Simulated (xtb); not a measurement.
**Molecular dynamics, with input and output: CH₅FSSi**

The run: molecular dynamics of CH₅FSSi, SMILES FCS[SiH3]. Method and program: GFN2-xTB (xtb 6.7.1).

The dynamics carries a metadynamics bias.

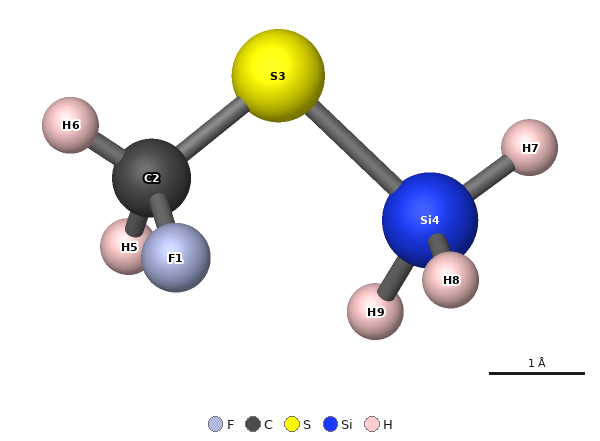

Fig. 1: The structure as given in the input (ball-and-stick view, seen at a tilt; atoms are numbered from 1 in the order of the input). Bond lengths as drawn: C–F 1.42 Å, C–H 1.04 to 1.17 Å, C–S 1.76 Å, H–Si 1.38 to 1.48 Å and S–Si 2.24 Å.

### Input file (coord)
```
$coord
     -3.225256048135      1.566730355952      0.594590986757  f
     -0.752165799659      2.525783371735      1.030692533167  c
      1.351118274311      0.224253799209      2.205274482642  s
      0.997845313669     -2.612499124142     -0.904763073948  si
     -0.082562134385      3.355531877440     -0.909784076261  h
     -0.884053565349      4.018340087570      2.311579136057  h
      2.844311827850     -4.344986807116     -0.264676930741  h
     -1.480880098111     -3.544655667993     -0.880423401463  h
      1.435088254659     -1.133478516538     -3.237223683682  h
$end
```

### File xtb.inp
```
$md
   temp=500
   time=0.2
   step=0.5
   dump=20.0
   hmass=1
   shake=0
   sccacc=2
$metadyn
   kpush=0.018
   alp=0.3
$scc
   broydamp=0.6
$wall
   potential=logfermi
   sphere: 9.4, all
$end
```

Hardware: 1 thread of Intel Xeon (Granite Rapids), 64 GiB of memory available, shared host.

Launch command:
```bash
xtb coord --gfn 2 --metadyn 10 --input xtb.inp --parallel 1 | tee out.txt
```

### Log
```
* xtb version 6.7.1
   ID    Z sym.   atoms
    1    9 f      1
    2    6 c      2
    3   16 s      3
    4   14 si     4
    5    1 h      5-9
spherical wallpotential with radius    4.9742662 Å

           -------------------------------------------------
          |                Calculation Setup                |
           -------------------------------------------------

          program call               : xtb coord --gfn 2 --metadyn 10 --input xtb.inp --parallel 1
          coordinate file            : coord
          omp threads                :                     1

           -------------------------------------------------
          |                 G F N 2 - x T B                 |
           -------------------------------------------------

      * Hamiltonian:
        H0-scaling (s, p, d)           1.850000    2.230000    2.230000
        zeta-weighting                 0.500000
      * Dispersion:
        s8                             2.700000
        a1                             0.520000
        a2                             5.000000
        s9                             5.000000
      * Repulsion:
        kExp                           1.500000    1.000000
        rExp                           1.000000
      * Coulomb:
        alpha                          2.000000
        third order                    shell-resolved
        anisotropic                    true
        a3                             3.000000
        a5                             4.000000
        cn-shift                       1.200000
        cn-exp                         4.000000
        max-rad                        5.000000

          ...................................................
          :                      SETUP                      :
          :.................................................:
          :  # basis functions                  33          :
          :  # atomic orbitals                  31          :
          :  # shells                           15          :
          :  # electrons                        26          :
          :  max. iterations                   250          :
          :  Hamiltonian                  GFN2-xTB          :
          :  restarted?                      false          :
          :  GBSA solvation                  false          :
          :  PC potential                    false          :
          :  electronic temp.          300.0000000     K    :
          :  accuracy                    1.0000000          :
          :  -> integral cutoff          0.2500000E+02      :
          :  -> integral neglect         0.1000000E-07      :
          :  -> SCF convergence          0.1000000E-05 Eh   :
          :  -> wf. convergence          0.1000000E-03 e    :
          :  Broyden damping             0.6000000          :
          :  net charge                          0          :
          :  unpaired electrons                  0          :
          ...................................................

 iter      E             dE          RMSdq      gap      omega  full diag
   1    -14.3820065 -0.143820E+02  0.846E+00    5.35       0.0  T
   2    -14.4071734 -0.251668E-01  0.412E+00    2.85       1.0  T
   3    -14.4754106 -0.682372E-01  0.383E+00    4.82       1.0  T
   4    -14.4957465 -0.203359E-01  0.135E+00    4.32       1.0  T
   5    -14.4979625 -0.221603E-02  0.901E-01    4.27       1.0  T
   6    -14.4997806 -0.181809E-02  0.141E-01    4.10       1.0  T
   7    -14.4997895 -0.891049E-05  0.730E-02    4.10       1.0  T
   8    -14.4997945 -0.494184E-05  0.277E-02    4.09       1.2  T
   9    -14.4997955 -0.105609E-05  0.295E-03    4.08      11.3  T
  10    -14.4997955 -0.135740E-07  0.566E-04    4.08      58.9  T
  11    -14.4997955 -0.119982E-09  0.134E-04    4.08     249.3  T

   *** convergence criteria satisfied after 11 iterations ***

         #    Occupation            Energy/Eh            Energy/eV
      -------------------------------------------------------------
         1        2.0000           -0.8112182             -22.0744
       ...           ...                  ...                  ...
         7        2.0000           -0.5283678             -14.3776
         8        2.0000           -0.4742019             -12.9037
         9        2.0000           -0.4688553             -12.7582
        10        2.0000           -0.4601397             -12.5210
        11        2.0000           -0.4581670             -12.4674
        12        2.0000           -0.4161450             -11.3239
        13        2.0000           -0.3811182             -10.3708 (HOMO)
        14                         -0.2310837              -6.2881 (LUMO)
        15                         -0.2119473              -5.7674
        16                         -0.2044955              -5.5646
        17                         -0.1864481              -5.0735
        18                         -0.1118400              -3.0433
       ...                                ...                  ...
        31                          0.8433748              22.9494
      -------------------------------------------------------------
                  HL-Gap            0.1500345 Eh            4.0826 eV
             Fermi-level           -0.3061010 Eh           -8.3294 eV

 SCC (total)                   0 d,  0 h,  0 min,  0.004 sec
 SCC setup                      ...        0 min,  0.000 sec (  1.511%)
 Dispersion                     ...        0 min,  0.000 sec (  0.678%)
 classical contributions        ...        0 min,  0.000 sec (  0.262%)
 integral evaluation            ...        0 min,  0.001 sec ( 17.584%)
 iterations                     ...        0 min,  0.002 sec ( 49.243%)
 molecular gradient             ...        0 min,  0.001 sec ( 29.190%)
 printout                       ...        0 min,  0.000 sec (  1.377%)

         :::::::::::::::::::::::::::::::::::::::::::::::::::::
         ::                     SUMMARY                     ::
         :::::::::::::::::::::::::::::::::::::::::::::::::::::
         :: total energy             -14.405184533170 Eh    ::
         :: gradient norm              0.105398760480 Eh/a0 ::
         :: HOMO-LUMO gap              4.082647058000 eV    ::
         ::.................................................::
         :: SCC energy               -14.499793123797 Eh    ::
         :: -> isotropic ES            0.035166152213 Eh    ::
         :: -> anisotropic ES          0.000198121546 Eh    ::
         :: -> anisotropic XC         -0.000291704348 Eh    ::
         :: -> dispersion             -0.005265790845 Eh    ::
         :: repulsion energy           0.094608590627 Eh    ::
         :: add. restraining           0.000000000000 Eh    ::
         :: total charge               0.000000000000 e     ::
         :::::::::::::::::::::::::::::::::::::::::::::::::::::

           -------------------------------------------------
          |                Property Printout                |
           -------------------------------------------------

    * Orbital Energies and Occupations

         #    Occupation            Energy/Eh            Energy/eV
      -------------------------------------------------------------
         1        2.0000           -0.8112182             -22.0744
         2        2.0000           -0.7596051             -20.6699
         3        2.0000           -0.7018234             -19.0976
         4        2.0000           -0.6218541             -16.9215
         5        2.0000           -0.5523241             -15.0295
         6        2.0000           -0.5486270             -14.9289
         7        2.0000           -0.5283678             -14.3776
         8        2.0000           -0.4742019             -12.9037
         9        2.0000           -0.4688553             -12.7582
        10        2.0000           -0.4601397             -12.5210
        11        2.0000           -0.4581670             -12.4674
        12        2.0000           -0.4161450             -11.3239
        13        2.0000           -0.3811182             -10.3708 (HOMO)
        14                         -0.2310837              -6.2881 (LUMO)
        15                         -0.2119473              -5.7674
        16                         -0.2044955              -5.5646
        17                         -0.1864481              -5.0735
        18                         -0.1118400              -3.0433
        19                         -0.0922881              -2.5113
        20                         -0.0553577              -1.5064
        21                         -0.0531900              -1.4474
        22                         -0.0011553              -0.0314
        23                          0.0267837               0.7288
        24                          0.0662407               1.8025
       ...                                ...                  ...
        31                          0.8433748              22.9494
      -------------------------------------------------------------
                  HL-Gap            0.1500345 Eh            4.0826 eV
             Fermi-level           -0.3061010 Eh           -8.3294 eV

     #   Z          covCN         q      C6AA      α(0)
     1   9 f        0.792    -0.261    11.885     4.072
     2   6 c        3.586     0.156    18.683     6.269
     3  16 s        1.848    -0.343   156.023    21.024
     4  14 si       3.639     0.489    97.887    18.975
     5   1 h        0.903     0.041     2.446     2.447
     6   1 h        0.929     0.077     2.012     2.218
     7   1 h        0.932    -0.049     4.074     3.156
     8   1 h        0.930    -0.040     3.862     3.073
     9   1 h        0.913    -0.069     4.592     3.352

 Mol. C6AA /au·bohr⁶  :       1513.835973
 Mol. C8AA /au·bohr⁸  :      56780.661104
 Mol. α(0) /au        :         64.585456

Wiberg/Mayer (AO) data.
largest (>0.10) Wiberg bond orders for each atom

 ---------------------------------------------------------------------------
     #   Z sym  total        # sym  WBO       # sym  WBO       # sym  WBO
 ---------------------------------------------------------------------------
     1   9 f    1.001 --     2 c    0.924
     2   6 c    3.899 --     3 s    1.037     6 h    0.973     5 h    0.963
                             1 f    0.924
     3  16 s    2.067 --     2 c    1.037     4 si   0.877
     4  14 si   3.604 --     8 h    0.904     7 h    0.903     9 h    0.898
                             3 s    0.877
     5   1 h    0.998 --     2 c    0.963
     6   1 h    0.994 --     2 c    0.973
     7   1 h    0.998 --     4 si   0.903
     8   1 h    0.998 --     4 si   0.904
     9   1 h    0.995 --     4 si   0.898
 ---------------------------------------------------------------------------

Topologies differ in total number of bonds
Writing topology from bond orders to xtbtopo.mol

molecular dipole:
                 x           y           z       tot (Debye)
 q only:        0.499      -0.489      -0.780
   full:        0.334      -0.261      -0.902       2.533
molecular quadrupole (traceless):
                xx          xy          yy          xz          yz          zz
 q only:       -4.505      -0.194       6.266      -1.398       1.955      -1.761
  q+dip:       -5.589      -0.016       7.443      -2.968       0.797      -1.854
   full:       -5.987      -0.645       8.185      -2.588       2.014      -2.198

           -------------------------------------------------
          | TOTAL ENERGY              -14.405184533170 Eh   |
          | GRADIENT NORM               0.105398760480 Eh/α |
          | HOMO-LUMO GAP               4.082647058000 eV   |
           -------------------------------------------------
           -------------------------------------------------
          |                  Meta Dynamics                  |
           -------------------------------------------------
 trajectories on xtb.trj or xtb.trj.<n>

 MD time /ps        :    0.20
 dt /fs             :    0.50
 SCC accuracy       :    2.00
 temperature /K     :  500.00
 max steps          :   400
 block length (av.) :  5000
 dumpstep(trj) /fs  :   20.00    40
 dumpstep(coords)/fs: 1000.00  2000
 H atoms mass (amu) :     1
 # deg. of freedom  :    27
 SHAKE off
 Berendsen THERMOSTAT on
 --- metadynamics parameter ---
 kpush  :    0.018
 alpha  :    0.300
 update :      10
         time (ps)    <Epot>      Ekin   <T>   T     Etot
      0    0.00      0.00000   0.0570    0.    0.   -14.34791
    200    0.10    -14.30040   0.0243  714.  569.   -14.34099
 average properties
 Epot               :  -14.337789383313492
 Epot (accurate SCC):  -14.373642359204000
 Ekin               :   3.3136282913302048E-002
 Etot               :  -14.304653100400190
 T                  :   775.08299418181753
 normal exit of md()

------------------------------------------------------------------------
------------------------------------------------------------------------
 total:
 *  cpu-time:     0 d,  0 h,  0 min,  1.260 sec
 * ratio c/w:     1.000 speedup
 SCF:
 *  cpu-time:     0 d,  0 h,  0 min,  0.004 sec
 * ratio c/w:     0.998 speedup
 MD:
 *  cpu-time:     0 d,  0 h,  0 min,  1.251 sec
 * ratio c/w:     1.000 speedup
```

### Standard error
```
normal termination of xtb
```

### Trajectory as extended XYZ (Å, eV, eV/Å), 10 frames, from step=0 to step=9
```
9
Properties=species:S:1:pos:R:3 step=0 time_fs=0.0 energy=-391.97769
F    -1.7067    0.8291    0.3146
C    -0.3980    1.3366    0.5454
S     0.7150    0.1187    1.1670
Si    0.5280   -1.3825   -0.4788
H    -0.0437    1.7757   -0.4814
H    -0.4678    2.1264    1.2232
H     1.5051   -2.2993   -0.1401
H    -0.7836   -1.8758   -0.4659
H     0.7594   -0.5998   -1.7131
9
Properties=species:S:1:pos:R:3 step=1 time_fs=20.0 energy=-391.07385
F    -1.6640    0.8422    0.4002
C    -0.4256    1.3282    0.4011
S     0.6838    0.0791    1.1685
Si    0.5417   -1.3366   -0.4709
H     0.1113    1.6964   -0.4595
H    -0.5616    2.3467    0.8375
H     1.6385   -2.5210   -0.0425
H    -0.7426   -2.0250   -0.6179
H     0.7539   -0.3676   -1.5137
9
Properties=species:S:1:pos:R:3 step=2 time_fs=40.0 energy=-391.06337
F    -1.6903    0.8571    0.4327
C    -0.3943    1.2929    0.3611
S     0.6507    0.0501    1.1614
Si    0.5677   -1.2897   -0.4552
H    -0.2158    1.5853   -0.7033
H    -0.0708    2.2974    0.9074
H     1.7785   -2.2233   -0.1100
H    -0.8781   -1.9464   -0.4016
H     1.0410   -0.8308   -1.8357
9
Properties=species:S:1:pos:R:3 step=3 time_fs=60.0 energy=-391.15176
F    -1.7473    0.9276    0.4443
C    -0.4154    1.2870    0.4117
S     0.6554    0.0771    1.1566
Si    0.6341   -1.3708   -0.4859
H    -0.3292    1.2423   -0.6777
H    -0.1118    2.2841    0.8921
H     1.3999   -2.3422   -0.0035
H    -0.7218   -1.7420   -0.5585
H     0.7402   -0.4157   -1.6092
9
Properties=species:S:1:pos:R:3 step=4 time_fs=80.0 energy=-390.62641
F    -1.7985    1.0088    0.4958
C    -0.4936    1.3510    0.3623
S     0.6800    0.0677    1.1486
Si    0.6449   -1.4081   -0.4794
H    -0.1504    1.3678   -0.6698
H    -0.5785    2.0746    1.0262
H     1.7288   -2.6371   -0.3437
H    -0.6624   -1.9593   -0.8303
H     1.4577   -0.7803   -1.4506
9
Properties=species:S:1:pos:R:3 step=5 time_fs=100.0 energy=-390.90070
F    -1.8267    1.0317    0.5322
C    -0.4558    1.3325    0.4531
S     0.6227    0.0583    1.0668
Si    0.7327   -1.4366   -0.4756
H    -0.2719    1.3737   -0.6412
H    -0.2338    2.3331    1.0674
H     1.3146   -2.5594    0.5899
H    -0.8277   -1.4609   -0.8394
H     1.2689   -0.7342   -1.7094
9
Properties=species:S:1:pos:R:3 step=6 time_fs=120.0 energy=-390.96149
F    -1.7829    1.0369    0.6033
C    -0.5246    1.3855    0.4045
S     0.5902    0.0548    1.0446
Si    0.7436   -1.4375   -0.4680
H    -0.5526    1.8020   -0.6035
H     0.0209    2.2447    1.0006
H     1.0945   -2.5595    0.2215
H    -0.4833   -1.7753   -1.0412
H     1.9004   -1.3574   -1.3821
9
Properties=species:S:1:pos:R:3 step=7 time_fs=140.0 energy=-391.24511
F    -1.8060    1.0490    0.6912
C    -0.5204    1.4298    0.4119
S     0.5774    0.0862    1.0169
Si    0.7744   -1.5280   -0.4872
H    -0.2247    1.5224   -0.6195
H    -0.3769    2.4509    0.6817
H     0.6782   -2.7010    0.3849
H    -0.1503   -1.1712   -1.5737
H     1.9871   -0.9740   -1.0062
9
Properties=species:S:1:pos:R:3 step=8 time_fs=160.0 energy=-391.06640
F    -1.8606    1.1148    0.7665
C    -0.5481    1.2778    0.3210
S     0.5966    0.1115    1.0112
Si    0.8228   -1.4909   -0.4847
H    -0.4127    1.4648   -0.8064
H    -0.3546    2.1678    0.8446
H    -0.0772   -2.8483    0.0129
H    -0.1155   -1.0259   -1.6911
H     2.2672   -1.9080   -0.7225
9
Properties=species:S:1:pos:R:3 step=9 time_fs=180.0 energy=-391.32845
F    -1.8821    1.1285    0.7927
C    -0.6618    1.2873    0.2884
S     0.6643    0.0638    0.9915
Si    0.8054   -1.4546   -0.4725
H    -0.9561    0.8450   -0.6569
H    -0.1529    2.2830    0.5244
H    -0.4977   -2.3624   -0.2723
H     0.9909   -0.6632   -1.6916
H     2.0204   -2.1143   -0.0803
```

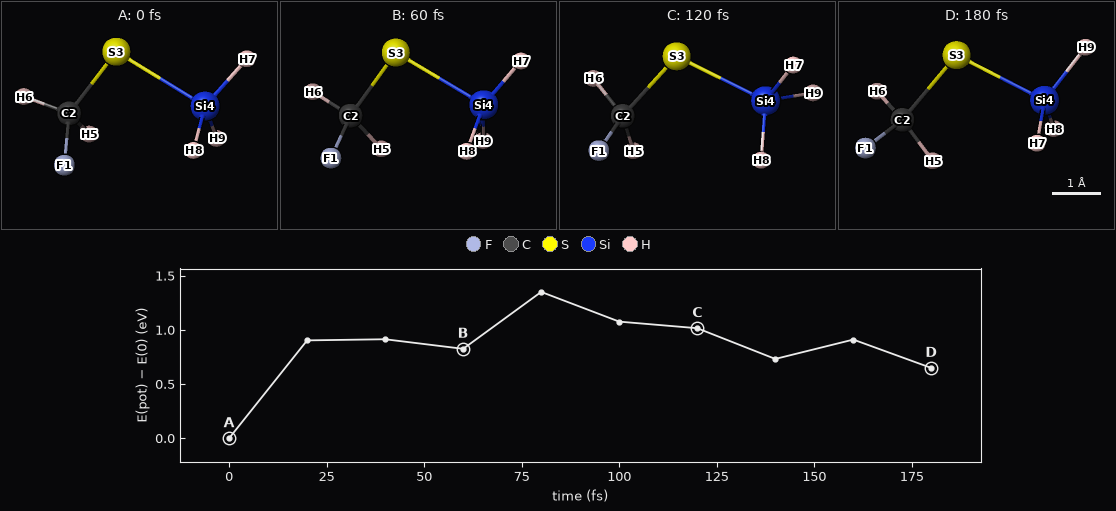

Fig. 2: Frames of the molecular dynamics (ball-and-stick, seen at a tilt) above the curves, on which the letters mark them. The trajectory kept here has 10 frames over 180 fs. The potential energy ends 0.649 eV above its first value. After an unweighted best fit of the last frame on the first, the root-mean-square displacement is 1.35 Å.

### Results in brief

| quantity | value |
| --- | --- |
| outcome | finished |
| trajectory | 10 frames kept, 180 fs |
| electrons treated | 26 |
| potential energy (a single point apart from the frames shown) | −14.405185 hartree |
| dispersion energy (a single point apart from the frames shown) | −0.005266 hartree |
| basis functions (a single point apart from the frames shown) | 33 |
| wall time | 1.3 s |
| peak memory | 0.068 GiB |

### Notes

So short a trajectory is not equilibrated.
